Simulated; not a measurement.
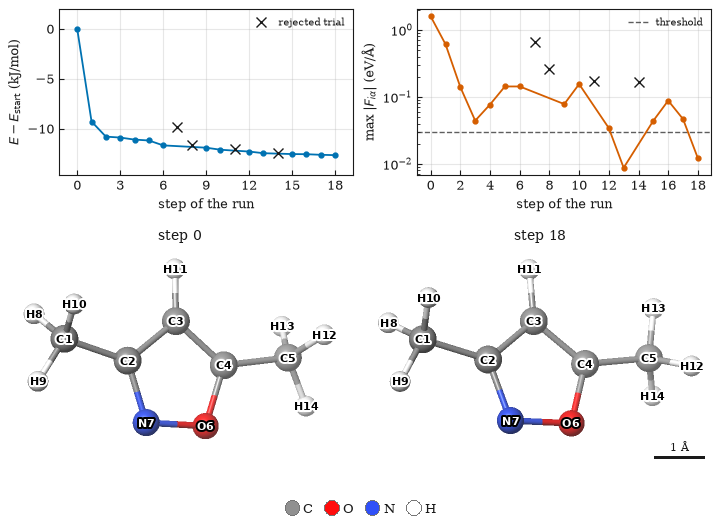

First and last geometry of a relaxation of C5H7NO (coarse preliminary run), with the history of the run. The picture is a ball-and-stick view, seen at a tilt.

The start comes from a force field.

Level of theory: RKS PBE-D4/def2-SVP.

The input:
```yaml
crystal:
  periodic: [false, false, false]
  atoms:
    - {symbol: C, position_ang: [0.957790, 0.708420, 2.252800]}
    - {symbol: C, position_ang: [0.503200, 0.558790, 0.848710]}
    - {symbol: C, position_ang: [-0.180840, -0.541700, 0.268480]}
    - {symbol: C, position_ang: [-0.360330, -0.172380, -1.033730]}
    - {symbol: C, position_ang: [-1.005880, -0.841690, -2.190570]}
    - {symbol: O, position_ang: [0.172050, 1.046330, -1.217080]}
    - {symbol: N, position_ang: [0.701750, 1.487540, -0.048850]}
    - {symbol: H, position_ang: [1.626950, -0.108370, 2.518770]}
    - {symbol: H, position_ang: [1.477840, 1.654540, 2.367970]}
    - {symbol: H, position_ang: [0.103370, 0.681770, 2.927020]}
    - {symbol: H, position_ang: [-0.482560, -1.450010, 0.745740]}
    - {symbol: H, position_ang: [-2.089660, -0.823990, -2.080270]}
    - {symbol: H, position_ang: [-0.685470, -1.879060, -2.253520]}
    - {symbol: H, position_ang: [-0.738190, -0.320190, -3.105480]}
basis:
  gaussian: {orbitals: def2-SVP}
hamiltonian: {xc: pbe, dispersion: d4}
relax: {f_tol: 0.03, max_steps: 200}
```

Launched with:
```bash
dft run in.yaml --threads 2 --pin off --events-out ev --progress --plain --max-ram 20480MiB --backend cpu
```

Read the history and describe the run.

Answer. It converged. Over 14 accepted moves (18 points after the start) the energy falls by 12.6 kJ/mol. Largest force component: 1.6 eV/Å at the start, 0.012 eV/Å at the end. The line search rejected the trial steps at points 7, 8, 11, 14 of the run, counted from 0. The forces were under the threshold at step 13 (counted from 0), but the run went on from there. The atom that moves furthest after the best rigid fit is H12 (0.65 Å). By element the largest moves are H 0.65 Å, O 0.23 Å, N 0.23 Å, C 0.10 Å. Among the contacts that change: O6–N7 1.356 → 1.392 Å, C3–H11 1.070 → 1.095 Å, C1–H10 1.089 → 1.109 Å, C2–N7 1.307 → 1.326 Å. Bond angles that change, for instance: C1–C2–N7 122.1° → 120.1°. Among other motions, torsion angles change about C4–C5 by about 45°.

The run behind this (14 atoms in its input) took 55 s on 2 threads of AMD EPYC 7R13. The host was shared with other jobs. The program was a development build.
